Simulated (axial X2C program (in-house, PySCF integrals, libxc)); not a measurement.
Relativistic diatomic calculation for HsSi

System: HsSi. The reference is closed-shell HsSi; the roots are vertical excitation energies. The distance is the PBE0 minimum at charge 0.
Method: EOM-EE-CCSD, two-component X2C with atomic mean-field Coulomb and Gaunt terms, Hs dyall-acv3z, Si dyall-av3z (cores contracted) (axial X2C program (in-house, PySCF integrals, libxc)).

### Log
```
two-component X2C + atomic mean field  HF
basis functions 292  fitting functions 1332  grid points 5081
iter        total energy     max residual
   1     -43052.237396796     3.23e+00
   2     -43052.289549420     2.23e-02
   3     -43052.291091435     6.93e-02
   4     -43052.291559976     3.50e-02
   5     -43052.291868048     5.59e-03
   6     -43052.292064718     2.55e-02
   7     -43052.292245004     1.84e-02
   8     -43052.292357643     8.18e-04
   9     -43052.292381623     3.29e-03
  10     -43052.292392086     2.14e-03
  11     -43052.292394375     2.95e-04
  12     -43052.292395057     4.11e-04
  13     -43052.292395254     2.78e-04
  14     -43052.292395349     3.24e-05
  15     -43052.292395396     1.14e-04
  16     -43052.292395414     7.47e-05
  17     -43052.292395418     1.49e-05
  18     -43052.292395418     4.97e-06
  19     -43052.292395418     4.47e-06
  20     -43052.292395418     1.09e-06
converged
one-electron -58693.41673088  Coulomb 16006.75013786  exact exchange -675.19595478  xc functional 0.00000000  nuclear repulsion 364.18568180  atomic mean-field constant -54.61552942
correlated 12  virtual 352  natural virtual 88  E(MP2) -0.399640503  MP2 remainder -0.059614404
iter   CCSD correlation   residual
   1     -0.306271634   2.90e-01
   2     -0.326483395   1.40e-01
   3     -0.333497926   5.78e-02
   4     -0.334348481   2.56e-02
   5     -0.335016907   1.48e-02
   6     -0.335126146   7.27e-03
   7     -0.335183474   3.69e-03
   8     -0.335239992   1.81e-03
   9     -0.335232994   9.94e-04
  10     -0.335245511   5.17e-04
  11     -0.335237513   2.90e-04
  12     -0.335238243   1.65e-04
  13     -0.335236782   9.61e-05
  14     -0.335237049   5.28e-05
  15     -0.335237265   2.71e-05
  16     -0.335237161   1.60e-05
  17     -0.335237093   9.65e-06
  18     -0.335236985   6.18e-06
  19     -0.335236835   3.82e-06
  20     -0.335236840   2.11e-06
(T) -0.021431775687615815  T1 0.0602  D1 0.1108  max T2 0.062
EOM-EE-CCSD roots
2*Omega      energy/Eh   energy/eV  one-particle weight
    0       0.05703929      1.5521      0.928
    0       0.06780524      1.8451      0.921
    0       0.09396171      2.5568      0.916
    0       0.10158344      2.7642      0.932
    0       0.10280026      2.7973      0.924
    2       0.05291592      1.4399      0.952
    2       0.06544433      1.7808      0.943
    2       0.06946799      1.8903      0.923
    2       0.09973597      2.7140      0.929
    4       0.06876479      1.8712      0.935
    4       0.09149917      2.4898      0.928
    4       0.10396701      2.8291      0.921
    6       0.07865645      2.1404      0.960
```

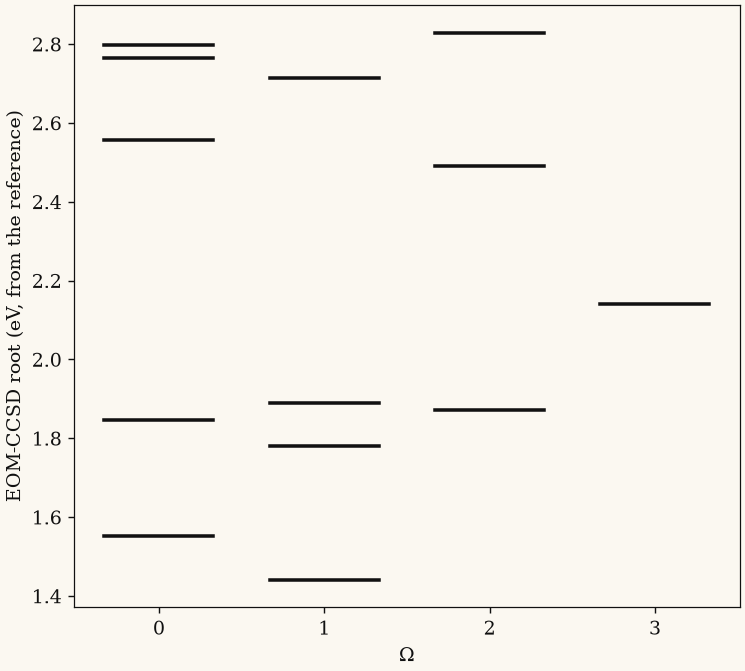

**Figure 1.** EOM-CCSD roots by Ω at 2.20 Å. The lowest has Ω = 1 and lies at 1.440 eV, with one-particle weight 0.95.

### The input
```
{"zs": [108, 14], "q": 0, "bas": ["dyall-acv3z", "dyall-av3z"], "r0": 2.5, "eom": "ee", "thr": -2.0, "nmax": 88}
```

The line is the task of a batch: nuclear charges, charge, bases, a first guess of the distance and further settings. This report covers the levels named above. The log is that of the reference distance 2.197 Å.

Launched within a batch (the task file carries these settings):
```bash
python <driver script> task.json out
```

### Results in brief

```
                                                                                                          quantity                                                                 value
                                                                                                           outcome                                                             converged
                                                                                   HF energy of the reference HsSi                                                  −43052.29240 hartree
                                                                                  MP2 energy of the reference HsSi                                                  −43052.69204 hartree
CCSD energy of the reference HsSi (with the MP2 share of the virtual spinors left out of the coupled-cluster step)                                                  −43052.68725 hartree
                                                                              CCSD(T) energy of the reference HsSi                                                  −43052.70868 hartree
                                          T1 diagnostic (spinor form; for a closed shell √2 times the usual value)                                                                 0.060
                                                                                                          hardware  1 thread of Arm Neoverse V1, 24 GiB of memory available, shared host
                                                                                                         wall time                                                                  48 s
                                                                                                       peak memory                                                               0.9 GiB
```
